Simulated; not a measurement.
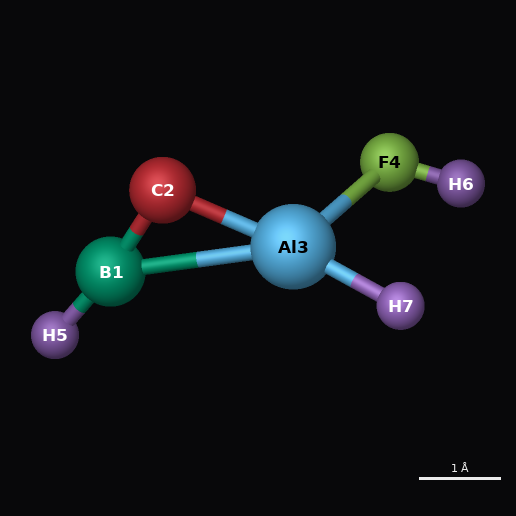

Numbered structure. The computed structure is the end point of a PBE0-D4/def2-TZVP optimisation. No frequency run is at hand to confirm it as a minimum.

Which atoms are bonded, and how long are the bonds?

```
  bond  length (Å)
 B1–C2       1.368
B1–Al3       2.366
 B1–H5       1.181
C2–Al3       1.779
Al3–F4       2.146
Al3–H7       1.585
 F4–H6       0.931
```

The PBE0-D4/def2-TZVP run behind this (7 atoms in its input) took 17 s (wall time) on 2 threads of Arm Neoverse V2. The host was shared, and the program was a development build.
